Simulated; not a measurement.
# Run report: ZrPH3Cl4, geometry relaxation (part 1 of 2)

ZrPH3Cl4, computed with RKS B3LYP-D4/def2-SVP.

The input holds or restrains some coordinates. It belongs to a series of runs on one base structure; here: pulled along the bonds that form and break, towards end B. Figures and captions count atoms from 1; the log counts them from 0 in places.

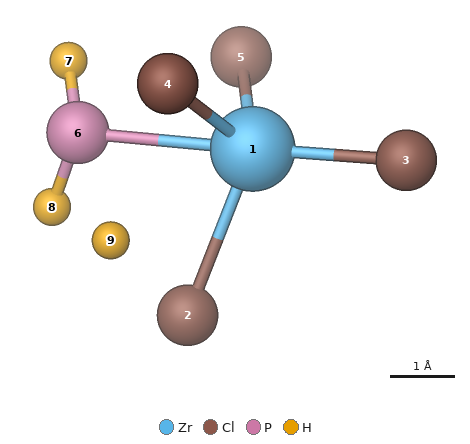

The starting structure (ball-and-stick view, seen at a tilt; atoms are numbered from 1 in the order of the input). Sticks mark near contacts. Bond lengths as drawn: Cl–Zr 2.52 to 2.87 Å, H–P 1.42 Å and P–Zr 2.87 Å.

## Input
```yaml
crystal:
  periodic: [false, false, false]
  atoms:
    - { symbol: Zr, position_ang: [0.0, 0.0, 0.0] }
    - { symbol: Cl, position_ang: [0.0, 0.0, 2.87] }
    - { symbol: Cl, position_ang: [2.3764, 0.0, -0.8392] }
    - { symbol: Cl, position_ang: [-1.1869, 2.0563, -0.8392] }
    - { symbol: Cl, position_ang: [-1.1869, -2.0563, -0.8392] }
    - { symbol: P, position_ang: [-2.7236, 0.0, 0.905] }
    - { symbol: H, position_ang: [-3.49, -0.8853, 0.1017] }
    - { symbol: H, position_ang: [-2.7734, -0.4268, 2.2584] }
    - { symbol: H, position_ang: [-1.5959, 0.0, 2.2734] }
basis:
  gaussian: { orbitals: def2-SVP }
hamiltonian:
  xc: b3lyp
  dispersion: d4
relax:
  f_tol: 0.15
  max_steps: 25
  restrain:
    - { distance: [0, 5], at: 2.57, k: 30.0 }
    - { distance: [8, 1], at: 1.37, k: 30.0 }
    - { distance: [0, 1], at: 3.72, k: 30.0 }
    - { distance: [8, 5], at: 2.62, k: 30.0 }
```

Run on 4 threads of Arm Neoverse V1, 24 GiB of memory available, shared host.

Launched with:
```bash
dft run input.yaml --threads 4 --pin off --max-ram 5120MiB --backend cpu --events-out ev --progress --plain --runs-dir out
```

## Log
```
The last accepted step is kept in [file] (removed where the run ends without a failure and the disk answers)
Engine: dft, aarch64-unknown-linux-gnu
Functional definition: B3LYP
  parameter a0 = 0.2
  parameter ax = 0.72
  parameter ac = 0.81
  exchange = (1 - a0 - ax)*slater_x + ax*b88_x + a0*exact_x
  correlation = (1 - ac)*vwn_rpa_c + ac*lyp_c
1373 factors; integrals over basis functions are off by at most 3.3e-4 eV
mean field evaluation 1: about -60692.1942 eV, gradient 3.4e1 eV
mean field evaluation 2: about -60522.4845 eV, gradient 2.5e2 eV
mean field evaluation 4: about -60695.8209 eV, gradient 1.1e1 eV
mean field evaluation 8: about -60696.2615 eV, gradient 2.2e-1 eV
mean field evaluation 16: about -60696.2616 eV, gradient 2.9e-4 eV
mean field -60696.26163660 eV, -2230.5464737414 hartree, gradient 2.5e-5 eV, S^2 0.000000; 0 other end points of the search recorded, 0 dependent functions left out
the calculation of the forces begins
reference -60696.26199601 eV, -2230.5464869492 hartree; 49, 49 occupied and 87, 87 virtual orbitals, 1373 factors
relax step   1: F+E_penalty+E_count = -60696.89397196 eV  Δ(F+E_penalty+E_count) = +0.000e0 eV  max|allowed force component| = 2.937e0 eV/Å  E_restraint = 24.61485849 eV  max|allowed force component, restraints' pulls added| = 2.713e1 eV/Å  Δτ_max = 0.0000 Å  (32 SCF iters, accepted)
  distance Zr 0 - P 5 = 2.8700 Å
  distance H 8 - Cl 1 = 1.7038 Å
  distance Zr 0 - Cl 1 = 2.8700 Å
  distance H 8 - P 5 = 1.7732 Å
these checks for a lower state are left out or cut short: starts, cluster_reference, orbital_swaps, neighbouring_geometries, increment
1373 factors; integrals over basis functions are off by at most 4.5e-4 eV
mean field -60696.65209062 eV, -2230.5608226620 hartree, gradient 2.5e-5 eV, S^2 0.000000; 0 other end points of the search recorded, 0 dependent functions left out
[... from here on the field's lines of each further geometry are left out, up to the last ...]
relax step   2: F+E_penalty+E_count = -60697.27533315 eV  Δ(F+E_penalty+E_count) = -3.814e-1 eV  max|allowed force component| = 2.197e0 eV/Å  E_restraint = 10.74862873 eV  max|allowed force component, restraints' pulls added| = 1.687e1 eV/Å  Δτ_max = 0.1948 Å  (39 SCF iters, accepted)
relax step   3: F+E_penalty+E_count = -60697.46444825 eV  Δ(F+E_penalty+E_count) = -1.891e-1 eV  max|allowed force component| = 3.206e0 eV/Å  E_restraint = 3.13659034 eV  max|allowed force component, restraints' pulls added| = 7.951e0 eV/Å  Δτ_max = 0.1948 Å  (41 SCF iters, accepted)
relax step   4: F+E_penalty+E_count = -60697.91145783 eV  Δ(F+E_penalty+E_count) = -4.470e-1 eV  max|allowed force component| = 2.844e0 eV/Å  E_restraint = 0.28850909 eV  max|allowed force component, restraints' pulls added| = 2.099e0 eV/Å  Δτ_max = 0.1945 Å  (39 SCF iters, accepted)
relax step   5: F+E_penalty+E_count = -60698.55321656 eV  Δ(F+E_penalty+E_count) = -6.418e-1 eV  max|allowed force component| = 1.712e0 eV/Å  E_restraint = 0.06484010 eV  max|allowed force component, restraints' pulls added| = 7.659e-1 eV/Å  Δτ_max = 0.1948 Å  (33 SCF iters, accepted)
relax step   6: F+E_penalty+E_count = -60698.98881163 eV  Δ(F+E_penalty+E_count) = -4.356e-1 eV  max|allowed force component| = 1.099e0 eV/Å  E_restraint = 0.02910183 eV  max|allowed force component, restraints' pulls added| = 5.006e-1 eV/Å  Δτ_max = 0.1958 Å  (30 SCF iters, accepted)
relax step   7: F+E_penalty+E_count = -60699.28758392 eV  Δ(F+E_penalty+E_count) = -2.988e-1 eV  max|allowed force component| = 1.178e0 eV/Å  E_restraint = 0.01999586 eV  max|allowed force component, restraints' pulls added| = 4.031e-1 eV/Å  Δτ_max = 0.1951 Å  (31 SCF iters, accepted)
relax step   8: F+E_penalty+E_count = -60699.52364865 eV  Δ(F+E_penalty+E_count) = -2.361e-1 eV  max|allowed force component| = 1.166e0 eV/Å  E_restraint = 0.01824405 eV  max|allowed force component, restraints' pulls added| = 3.310e-1 eV/Å  Δτ_max = 0.1993 Å  (31 SCF iters, accepted)
relax step   9: F+E_penalty+E_count = -60699.66349018 eV  Δ(F+E_penalty+E_count) = -1.398e-1 eV  max|allowed force component| = 1.227e0 eV/Å  E_restraint = 0.01882717 eV  max|allowed force component, restraints' pulls added| = 2.955e-1 eV/Å  Δτ_max = 0.1992 Å  (30 SCF iters, accepted)
relax step  10: F+E_penalty+E_count = -60699.72050634 eV  Δ(F+E_penalty+E_count) = -5.702e-2 eV  max|allowed force component| = 1.282e0 eV/Å  E_restraint = 0.01786995 eV  max|allowed force component, restraints' pulls added| = 3.857e-1 eV/Å  Δτ_max = 0.1954 Å  (31 SCF iters, accepted)
relax step  11: F+E_penalty+E_count = -60699.78630378 eV  Δ(F+E_penalty+E_count) = -6.580e-2 eV  max|allowed force component| = 1.257e0 eV/Å  E_restraint = 0.02046662 eV  max|allowed force component, restraints' pulls added| = 2.866e-1 eV/Å  Δτ_max = 0.2000 Å  (31 SCF iters, accepted)
relax step  12: F+E_penalty+E_count = -60699.84200054 eV  Δ(F+E_penalty+E_count) = -5.570e-2 eV  max|allowed force component| = 1.359e0 eV/Å  E_restraint = 0.01708189 eV  max|allowed force component, restraints' pulls added| = 5.279e-1 eV/Å  Δτ_max = 0.1907 Å  (31 SCF iters, accepted)
relax step  13: F+E_penalty+E_count = -60699.88968597 eV  Δ(F+E_penalty+E_count) = -4.769e-2 eV  max|allowed force component| = 1.340e0 eV/Å  E_restraint = 0.01409419 eV  max|allowed force component, restraints' pulls added| = 5.156e-1 eV/Å  Δτ_max = 0.1951 Å  (31 SCF iters, accepted)
relax step  14: F+E_penalty+E_count = -60699.92835085 eV  Δ(F+E_penalty+E_count) = -3.866e-2 eV  max|allowed force component| = 1.222e0 eV/Å  E_restraint = 0.01520058 eV  max|allowed force component, restraints' pulls added| = 4.935e-1 eV/Å  Δτ_max = 0.1927 Å  (30 SCF iters, accepted)
relax step  15: F+E_penalty+E_count = -60699.96450497 eV  Δ(F+E_penalty+E_count) = -3.615e-2 eV  max|allowed force component| = 1.079e0 eV/Å  E_restraint = 0.01858572 eV  max|allowed force component, restraints' pulls added| = 9.197e-2 eV/Å  Δτ_max = 0.2000 Å  (31 SCF iters, accepted)
relax step  16: F+E_penalty+E_count = -60699.96372520 eV  Δ(F+E_penalty+E_count) = +7.798e-4 eV  max|allowed force component| = 1.321e0 eV/Å  E_restraint = 0.01780316 eV  max|allowed force component, restraints' pulls added| = 7.406e-1 eV/Å  Δτ_max = 0.1943 Å  (31 SCF iters, accepted)
relax step  17: F+E_penalty+E_count = -60699.99217424 eV  Δ(F+E_penalty+E_count) = -2.845e-2 eV  max|allowed force component| = 1.133e0 eV/Å  E_restraint = 0.01494689 eV  max|allowed force component, restraints' pulls added| = 3.245e-1 eV/Å  Δτ_max = 0.1532 Å  (30 SCF iters, accepted)
relax step  18: F+E_penalty+E_count = -60700.01547217 eV  Δ(F+E_penalty+E_count) = -2.330e-2 eV  max|allowed force component| = 1.225e0 eV/Å  E_restraint = 0.01270384 eV  max|allowed force component, restraints' pulls added| = 5.529e-1 eV/Å  Δτ_max = 0.1953 Å  (30 SCF iters, accepted)
relax step  19: F+E_penalty+E_count = -60700.04894150 eV  Δ(F+E_penalty+E_count) = -3.347e-2 eV  max|allowed force component| = 1.351e0 eV/Å  E_restraint = 0.02735461 eV  max|allowed force component, restraints' pulls added| = 8.610e-1 eV/Å  Δτ_max = 0.1912 Å  (30 SCF iters, accepted)
relax step  20: F+E_penalty+E_count = -60700.11164241 eV  Δ(F+E_penalty+E_count) = -6.270e-2 eV  max|allowed force component| = 1.166e0 eV/Å  E_restraint = 0.01553057 eV  max|allowed force component, restraints' pulls added| = 3.448e-1 eV/Å  Δτ_max = 0.2000 Å  (30 SCF iters, accepted)
relax step  21: F+E_penalty+E_count = -60700.14974772 eV  Δ(F+E_penalty+E_count) = -3.811e-2 eV  max|allowed force component| = 1.080e0 eV/Å  E_restraint = 0.01581973 eV  max|allowed force component, restraints' pulls added| = 1.874e-1 eV/Å  Δτ_max = 0.2000 Å  (30 SCF iters, accepted)
relax step  22: F+E_penalty+E_count = -60700.15435419 eV  Δ(F+E_penalty+E_count) = -4.606e-3 eV  max|allowed force component| = 1.340e0 eV/Å  E_restraint = 0.00971517 eV  max|allowed force component, restraints' pulls added| = 8.572e-1 eV/Å  Δτ_max = 0.1948 Å  (30 SCF iters, accepted)
the calculation of the forces begins
reference -60699.57276847 eV, -2230.6681555932 hartree; 49, 49 occupied and 87, 87 virtual orbitals, 1369 factors
relax step  23: F+E_penalty+E_count = -60700.17971650 eV  Δ(F+E_penalty+E_count) = -2.536e-2 eV  max|allowed force component| = 9.528e-1 eV/Å  E_restraint = 0.01832014 eV  max|allowed force component, restraints' pulls added| = 3.050e-2 eV/Å  Δτ_max = 0.1293 Å  (30 SCF iters, accepted)
  distance Zr 0 - P 5 = 2.5796 Å
  distance H 8 - Cl 1 = 1.3365 Å
  distance Zr 0 - Cl 1 = 3.7182 Å
  distance H 8 - P 5 = 2.6191 Å
1369 factors; integrals over basis functions are off by at most 1.1e-3 eV
mean field evaluation 192: about -60699.5724 eV, gradient 3.7e-4 eV
```

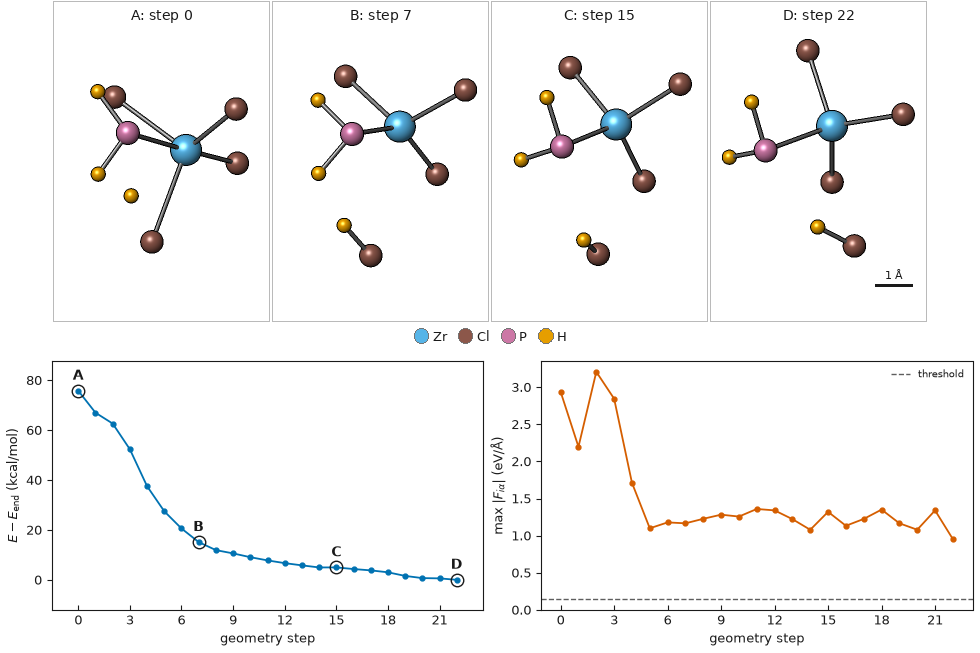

Frames of the restrained relaxation (ball-and-stick view, seen at a tilt) above the curves, on which the letters mark them (the first geometry is step 0 here and step 1 in the log).

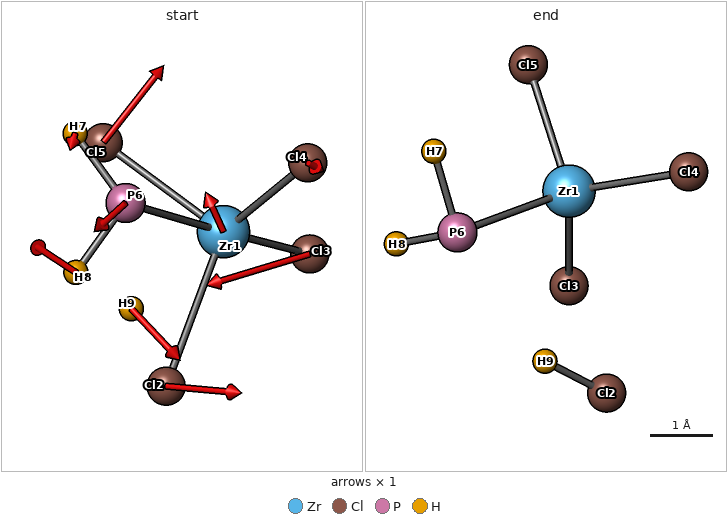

Before (left) and after (right) the restrained relaxation, at one scale (ball-and-stick view, seen at a tilt). The red arrows give the displacements, at true length. Over 22 geometry steps the energy falls by 75.8 kcal/mol. The largest force component goes from 2.9 to 0.95 eV/Å. Cl3 moves most after the best rigid fit: 1.87 Å. By element the largest moves are Cl 1.87 Å, H 1.86 Å, P 0.82 Å, Zr 0.77 Å. Among the contacts that change: Zr1–Cl2 2.870 → 3.718 Å, Cl2–H9 1.704 → 1.336 Å, Zr1–P6 2.870 → 2.580 Å, Zr1–Cl5 2.518 → 2.334 Å. Bonds break: Zr1–Cl2 (2.87 → 3.72 Å). Among the angles that change: Cl3–Zr1–P6 178.9° → 108.5°, Cl4–Zr1–P6 70.0° → 106.3°, Zr1–P6–H8 109.5° → 93.9°. (Atoms are counted from 1 in the order of the input.)

```
mean field -60699.57239764 eV, -2230.6681419655 hartree, gradient 2.5e-5 eV, S^2 0.000000; 1 other end points of the search recorded, 0 dependent functions left out
the calculation of the forces begins
reference -60699.57276847 eV, -2230.6681555932 hartree; 49, 49 occupied and 87, 87 virtual orbitals, 1369 factors
Total energy: -60700.18008732 eV, -2230.6904741493 hartree
Atom 0 at    -0.616865    -0.164824    -0.393957 Å, force     0.240531     0.067166    -0.141103 eV/Å
Atom 1 at     0.049718     1.428970     2.898511 Å, force    -0.952841    -0.320109     0.014613 eV/Å
Atom 2 at     1.354436    -1.148790     0.393697 Å, force    -0.019258     0.006326     0.004213 eV/Å
Atom 3 at    -0.639944     2.128970    -0.853735 Å, force    -0.008297    -0.005983     0.000553 eV/Å
Atom 4 at    -1.284600    -1.299192    -2.321932 Å, force    -0.002234     0.001447     0.002866 eV/Å
Atom 5 at    -2.486511    -0.576447     1.335050 Å, force    -0.165933    -0.004086     0.221785 eV/Å
Atom 6 at    -3.542443    -0.734032     0.387773 Å, force    -0.014819    -0.009180    -0.003672 eV/Å
Atom 7 at    -2.193182    -1.969245     1.466853 Å, force    -0.011621    -0.018517    -0.015513 eV/Å
Atom 8 at    -1.220910     1.022491     2.978640 Å, force     0.934473     0.282936    -0.083742 eV/Å
Dipole moment:    -0.264100    -0.125972     0.089347 e Å
```

## Trajectory as extended XYZ (Å, eV, eV/Å), 23 frames, from step=1 to step=23
```
9
Properties=species:S:1:pos:R:3:forces:R:3 step=1 energy=-60696.89397
Zr    0.0000    0.0000    0.0000   -2.0967   0.0398  -0.2095
Cl    0.0000    0.0000    2.8700   -0.7597   0.2202  -1.6404
Cl    2.3764    0.0000   -0.8392   -1.6865  -0.0277   0.7467
Cl   -1.1869    2.0563   -0.8392    1.7338  -1.3845   0.1306
Cl   -1.1869   -2.0563   -0.8392    1.7935   1.1360  -0.0285
P    -2.7236    0.0000    0.9050   -0.3657   2.9367  -0.5522
H    -3.4900   -0.8853    0.1017    0.4103  -1.1009   0.7383
H    -2.7734   -0.4268    2.2584   -0.6276  -0.6835   0.9150
H    -1.5959    0.0000    2.2734    1.5986  -1.1361  -0.1000
9
Properties=species:S:1:pos:R:3:forces:R:3 step=2 energy=-60697.27533
Zr   -0.0866    0.0000   -0.1437   -1.1772  -0.1215   0.0387
Cl   -0.0405    0.0022    3.0125   -1.5902   0.1610  -1.8400
Cl    2.3577   -0.0003   -0.8321   -1.6351  -0.0179   0.7121
Cl   -1.1724    2.0472   -0.8410    1.3845  -0.6791  -0.3562
Cl   -1.1716   -2.0493   -0.8423    1.3797   0.6127  -0.4523
P    -2.7458    0.0271    0.7958    0.2030   2.1965   1.8412
H    -3.4931   -0.9040    0.0997   -0.1464  -1.4302   0.1492
H    -2.7773   -0.4236    2.2393   -0.2510  -0.1324  -0.8638
H    -1.4507   -0.0115    2.4028    1.8328  -0.5892   0.7711
9
Properties=species:S:1:pos:R:3:forces:R:3 step=3 energy=-60697.46445
Zr   -0.1792   -0.0019   -0.2687    0.2862  -0.2260   0.1555
Cl   -0.0681    0.0035    3.1340   -0.9559   0.0950  -1.2867
Cl    2.3305   -0.0003   -0.8203   -1.7374  -0.0107   0.7116
Cl   -1.1551    2.0465   -0.8543    0.9526   0.2343  -0.7714
Cl   -1.1553   -2.0481   -0.8560    0.8356  -0.1222  -0.8064
P    -2.7495    0.0570    0.6965   -0.0297   1.4454   3.2063
H    -3.4985   -0.9271    0.0985   -0.2726  -1.4314  -0.0917
H    -2.7768   -0.4203    2.2071   -0.1653   0.2488  -1.8337
H    -1.3284   -0.0214    2.5541    1.0864  -0.2331   0.7166
```

Timing: the B3LYP-D4/def2-SVP relaxation behind this (9 atoms in its input) took 94 s of wall time on 4 threads of Arm Neoverse V1. The machine was shared with other jobs. The program was a development build.
